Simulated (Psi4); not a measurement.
## Run report: Al$_{2}$H$_{4}$Br$_{2}$, single-point calculation

System: Al$_{2}$H$_{4}$Br$_{2}$, SMILES [AlH2-]1[Br+][AlH2-][Br+]1.
Method: B3LYP/def2-TZVPP, RKS, dispersion D4 (Psi4 1.11).

The geometry was optimised with PBE0/def2-TZVP.

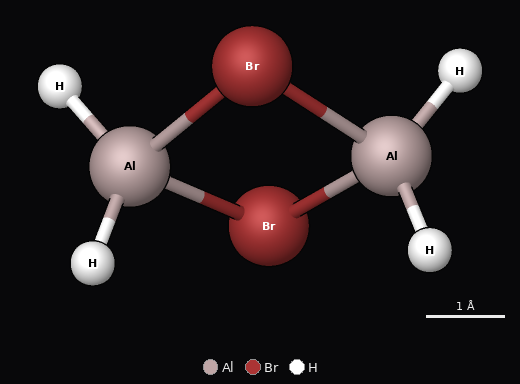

The structure (ball-and-stick view, seen at a tilt). Sticks mark near contacts.

### Input (calc.dat)
```
memory 3.3 GB

molecule molecule1 {
  0 1
  Al
  Br 1 2.461833
  Al 2 2.464528 1 86.13911
  Br 3 2.461797 2 92.78446 1 -11.08921
  H 1 1.573922 2 107.61652 3 -98.30171
  H 1 1.573634 5 127.69655 2 130.7704
  H 3 1.573928 4 107.65379 1 -98.27211
  H 3 1.57364 7 127.68447 2 -130.40217
  units angstrom
  symmetry c1
}

set basis def2-TZVPP
set scf_type df
set dft_radial_points 99
set dft_spherical_points 590

energy_value, wavefunction = energy('b3lyp-d4', return_wfn=True)
```

Machine: 2 threads of Intel Xeon @ 2.50GHz (Skylake/Cascade Lake), 189 GiB of memory available, shared host.

Launch command:
```bash
psi4 -i calc.dat -o calc.out -n 2
```

### Log
```
Psi4 1.11 release

   => Loading Basis Set <=

    Name: DEF2-TZVPP
    Role: ORBITAL
    Keyword: BASIS

   => B3LYP-D4(BJ,EEQ)ATM: Empirical Dispersion <=

        a1 =       0.408680
        a2 =       4.538071
       alp =      16.000000
        s6 =       1.000000
        s8 =       2.029294
        s9 =       1.000000
        ga =       3.000000
        gc =       2.000000
        wf =       6.000000

         ---------------------------------------------------------
                                   SCF
                              RKS Reference
                        2 Threads,   3147 MiB Core
         ---------------------------------------------------------

  ==> Geometry <==

    Molecular point group: c1
    Full point group: C1

    Geometry (in Angstrom), charge = 0, multiplicity = 1:

       Center              X                  Y                   Z               Mass
    ------------   -----------------  -----------------  -----------------  -----------------
         AL           0.171079489217     1.213857281865    -1.164683746343    26.981538530000
         BR           0.171079489217     1.213857281865     1.297149253657    78.918337600000
         AL           0.171079489217    -1.245077406581     1.131202091158    26.981538530000
         BR          -0.301856534732    -1.201921065478    -1.284354473421    78.918337600000
         H            1.655471034457     1.430451834154    -1.641022913771     1.007825032230
         H           -1.116092951888     1.979021501989    -1.648455168666     1.007825032230
         H            1.656092649132    -1.731917187361     1.318210892863     1.007825032230
         H           -1.115192574910    -1.776402033124     1.865736751929     1.007825032230

  Running in c1 symmetry.

  Rotational constants: A =      0.09066  B =      0.03289  C =      0.02488 [cm^-1]
  Rotational constants: A =   2718.03752  B =    986.02117  C =    745.90903 [MHz]
  Nuclear repulsion =  668.894764457241081

  Charge       = 0
  Multiplicity = 1
  Electrons    = 100
  Nalpha       = 50
  Nbeta        = 50

  ==> Algorithm <==

  SCF Algorithm Type is DF.
  DIIS enabled.
  MOM disabled.
  Fractional occupation disabled.
  Guess Type is SAD.
  Energy threshold   = 1.00e-06
  Density threshold  = 1.00e-06
  Integral threshold = 1.00e-12

  ==> Primary Basis <==

  Basis Set: DEF2-TZVPP
    Blend: DEF2-TZVPP
    Number of shells: 84
    Number of basis functions: 236
    Number of Cartesian functions: 266
    Spherical Harmonics?: true
    Max angular momentum: 3

  ==> DFT Potential <==

   => LibXC <=

    Version 7.1.2

   => Composite Functional: B3LYP-D4BJEEQATM <=

    B3LYP-d4bjeeqatm Hyb-GGA Exchange-Correlation Functional

    Deriv               =              1
    GGA                 =           TRUE
    Meta                =          FALSE

    Exchange Hybrid     =           TRUE
    MP2 Hybrid          =          FALSE

   => Exchange Functionals <=

    0.0800   Slater exchange
    0.7200         Becke 88

   => Exact (HF) Exchange <=

    0.2000               HF

   => Correlation Functionals <=

    0.1900   Vosko, Wilk & Nusair (VWN5_RPA)
    0.8100   Lee, Yang & Parr

   => LibXC Density Thresholds  <==

    XC_HYB_GGA_XC_B3LYP:  1.00E-15

   => Molecular Quadrature <=

    Radial Scheme          =       TREUTLER
    Pruning Scheme         =           NONE
    Nuclear Scheme         =       TREUTLER

    Blocking Scheme        =         OCTREE
    BS radius alpha        =              1
    Pruning alpha          =              1
    Radial Points          =             99
    Spherical Points       =            590
    Total Points           =         439217
    Total Blocks           =           3248
    Max Points             =            256
    Max Functions          =            217
    Weights Tolerance      =       1.00E-15

   => Loading Basis Set <=

    Name: (DEF2-TZVPP AUX)
    Role: JKFIT
    Keyword: DF_BASIS_SCF

  ==> Integral Setup <==

  DFHelper Memory: AOs need 0.346 GiB; user supplied 0.446 GiB.
  SCF_SUBTYPE=INCORE selected. In-core MEM_DF algorithm will be used.
  Using in-core AOs.

  ==> MemDFJK: Density-Fitted J/K Matrices <==

    J tasked:                   Yes
    K tasked:                   Yes
    wK tasked:                   No
    Memory [MiB]:               456
    Algorithm:                 Core
    Schwarz Cutoff:           1E-12
    Mask sparsity (%):       8.7080
    Fitting Condition:        1E-10

   => Auxiliary Basis Set <=

  Basis Set: (DEF2-TZVPP AUX)
    Blend: DEF2-UNIVERSAL-JKFIT
    Number of shells: 220
    Number of basis functions: 860
    Number of Cartesian functions: 1132
    Spherical Harmonics?: true
    Max angular momentum: 5

  Cached 100.0% of DFT collocation blocks in 1.860 [GiB].

  Minimum eigenvalue in the overlap matrix is 2.0479056468E-03.
  Reciprocal condition number of the overlap matrix is 3.7650517922E-04.
    Using symmetric orthogonalization.

  ==> Pre-Iterations <==

  SCF Guess: Superposition of Atomic Densities via on-the-fly atomic UHF (no occupation information).

   -------------------------
    Irrep   Nso     Nmo
   -------------------------
     A        236     236
   -------------------------
    Total     236     236
   -------------------------

  ==> Iterations <==

                           Total Energy        Delta E     RMS |[F,P]|

   @DF-RKS iter SAD: -5632.62284726207781   -5.63262e+03   0.00000e+00
   @DF-RKS iter   1: -5635.18914364772900   -2.56630e+00   9.12721e-03 DIIS/ADIIS
   @DF-RKS iter   2: -5635.23744228962369   -4.82986e-02   8.77417e-03 DIIS/ADIIS
   @DF-RKS iter   3: -5635.84004637479302   -6.02604e-01   4.41850e-04 DIIS/ADIIS
   @DF-RKS iter   4: -5635.84565730422582   -5.61093e-03   1.81033e-04 DIIS/ADIIS
   @DF-RKS iter   5: -5635.84651646875864   -8.59165e-04   5.07061e-05 DIIS
   @DF-RKS iter   6: -5635.84660071819962   -8.42494e-05   3.70492e-06 DIIS
   @DF-RKS iter   7: -5635.84660110707409   -3.88874e-07   5.50671e-07 DIIS
  Energy and wave function converged.

  ==> Post-Iterations <==

   Electrons on quadrature grid:
      Ntotal   =   99.9999944103 ; deviation = -5.590e-06

    Orbital Energies [Eh]
    ---------------------

    Doubly Occupied:

       1A   -482.885240     2A   -482.885238     3A    -62.533634
       4A    -62.533632     5A    -56.347853     6A    -56.347852
       7A    -56.347753     8A    -56.347748     9A    -56.346606
      10A    -56.346600    11A    -56.054026    12A    -56.054017
      13A     -8.724475    14A     -8.724473    15A     -6.548073
      16A     -6.548072    17A     -6.547783    18A     -6.547781
      19A     -6.544149    20A     -6.544147    21A     -4.160472
      22A     -4.160465    23A     -2.715887    24A     -2.715879
      25A     -2.714033    26A     -2.714007    27A     -2.708769
      28A     -2.708762    29A     -2.664696    30A     -2.664695
      31A     -2.664527    32A     -2.664524    33A     -2.661566
      34A     -2.661564    35A     -2.661337    36A     -2.661335
      37A     -2.660506    38A     -2.660504    39A     -0.815551
      40A     -0.799398    41A     -0.457601    42A     -0.454530
      43A     -0.384366    44A     -0.368852    45A     -0.362926
      46A     -0.350352    47A     -0.332702    48A     -0.330442
      49A     -0.318139    50A     -0.296013

    Virtual:

      51A     -0.042104    52A     -0.021070    53A     -0.005655
      54A      0.011578    55A      0.018459    56A      0.040871
      57A      0.048151    58A      0.087857    59A      0.094607
      60A      0.097014    61A      0.104136    62A      0.118328
      63A      0.123407    64A      0.128917    65A      0.129891
      66A      0.156804    67A      0.160581    68A      0.186749
      69A      0.194525    70A      0.205318    71A      0.210972
      72A      0.232998    73A      0.236143    74A      0.256284
      75A      0.264092    76A      0.287789    77A      0.296378
      78A      0.302126    79A      0.344574    80A      0.349592
      81A      0.355934    82A      0.374442    83A      0.376568
      84A      0.383026    85A      0.386073    86A      0.399227
      87A      0.407116    88A      0.440409    89A      0.457862
      90A      0.462993    91A      0.486941    92A      0.496928
      93A      0.516993    94A      0.521930    95A      0.584566
      96A      0.593292    97A      0.649024    98A      0.650235
      99A      0.683743   100A      0.686816   101A      0.702066
     102A      0.722573   103A      0.733710   104A      0.751433
     105A      0.767626   106A      0.777711   107A      0.778634
     108A      0.780809   109A      0.811783   110A      0.841448
     111A      0.852195   112A      0.879381   113A      0.880970
     114A      0.911311   115A      0.914749   116A      0.922378
     117A      0.954641   118A      0.964213   119A      0.978300
     120A      0.982389   121A      0.986836   122A      1.049470
     123A      1.065478   124A      1.087053   125A      1.087800
     126A      1.094641   127A      1.122900   128A      1.126128
     129A      1.160492   130A      1.266983   131A      1.335948
     132A      1.352942   133A      1.354106   134A      1.378070
     135A      1.401484   136A      1.438677   137A      1.440197
     138A      1.447961   139A      1.450982   140A      1.467368
     141A      1.486693   142A      1.486830   143A      1.522101
     144A      1.548886   145A      1.560556   146A      1.576135
     147A      1.579421   148A      1.591967   149A      1.611979
     150A      1.644916   151A      1.646411   152A      1.670133
     153A      1.681850   154A      1.701957   155A      1.713144
     156A      1.726116   157A      1.736641   158A      1.740678
     159A      1.768347   160A      1.790501   161A      1.798688
     162A      1.844338   163A      1.894420   164A      1.903462
     165A      1.917744   166A      1.977367   167A      2.271415
     168A      2.279231   169A      2.281023   170A      2.371638
     171A      2.607708   172A      2.620701   173A      2.730567
     174A      2.734405   175A      3.037929   176A      3.039054
     177A      3.088696   178A      3.132548   179A      3.233630
     180A      3.249615   181A      3.256646   182A      3.267583
     183A      3.294775   184A      3.313365   185A      3.319357
     186A      3.327164   187A      3.338461   188A      3.361791
     189A      3.381411   190A      3.413962   191A      3.430246
     192A      3.432088   193A      3.480002   194A      3.525405
     195A      3.532545   196A      3.580634   197A      3.606248
     198A      3.637949   199A      3.659108   200A      3.670961
     201A      3.709860   202A      3.791403   203A      3.837543
     204A      3.871392   205A      3.930665   206A      3.938259
     207A      3.946297   208A      3.956145   209A      3.976114
     210A      3.978609   211A      4.042295   212A      4.046634
     213A      4.055301   214A      4.084826   215A      4.095606
     216A      4.112554   217A      4.126165   218A      4.172265
     219A      4.188702   220A      4.257621   221A      4.318112
     222A      4.366199   223A      4.383700   224A      4.448080
     225A      4.546287   226A      4.555094   227A      7.441171
     228A      7.443921   229A      8.061255   230A      8.214153
     231A      9.368997   232A      9.408051   233A      9.435073
     234A      9.464763   235A      9.489299   236A      9.512492

    Final Occupation by Irrep:
              A
    DOCC [    50 ]
    NA   [    50 ]
    NB   [    50 ]

  @DF-RKS Final Energy: -5635.84660110707409

   => Energetics <=

    Nuclear Repulsion Energy =            668.8947644572410809
    One-Electron Energy =               -9175.5453295502302353
    Two-Electron Energy =                3049.0719045715441098
    DFT Exchange-Correlation Energy =    -178.2525175167435805
    Empirical Dispersion Energy =          -0.0154230688862185
    VV10 Nonlocal Energy =                  0.0000000000000000
    Total Energy =                      -5635.8466011070740933

Computation Completed

Properties will be evaluated at   0.000000,   0.000000,   0.000000 [a0]

Properties computed using the SCF density matrix

 Multipole Moments:

 ------------------------------------------------------------------------------------
     Multipole            Electronic (a.u.)      Nuclear  (a.u.)        Total (a.u.)
 ------------------------------------------------------------------------------------

 L = 1.  Multiply by 2.5417464519 to convert [e a0] to [Debye]
 Dipole X            :         -1.8511247            1.7974098           -0.0537149
 Dipole Y            :          0.1694150           -0.1642927            0.0051224
 Dipole Z            :          0.1807654           -0.1756966            0.0050688
 Magnitude           :                                                    0.0541962

 ------------------------------------------------------------------------------------

	total time  =         34 seconds =       0.57 minutes

    Psi4 run time: 0:00:34.61
```

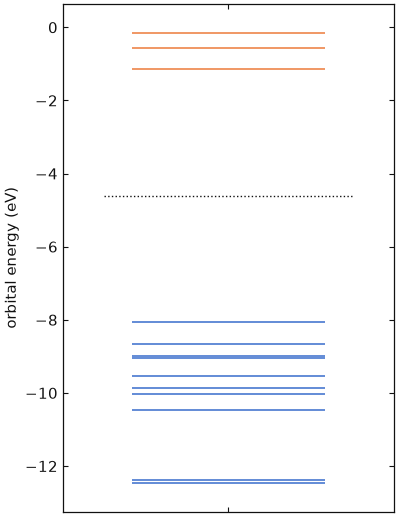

Orbital energies near the frontier; the dotted line parts filled from empty levels, and levels within 0.02 eV of each other stand side by side. Highest filled −8.05 eV, lowest empty −1.15 eV, 6.90 eV apart.

### Summary

| quantity | value |
| --- | --- |
| outcome | converged |
| total energy | −5635.846601 hartree |
| dispersion energy | −0.015423 hartree |
| basis functions | 236 |
| HOMO | −8.05 eV |
| LUMO | −1.15 eV |
| dipole moment | 0.14 D |
| wall time | 37 s (CPU time 91 s) |
| peak memory | 2.6 GiB |
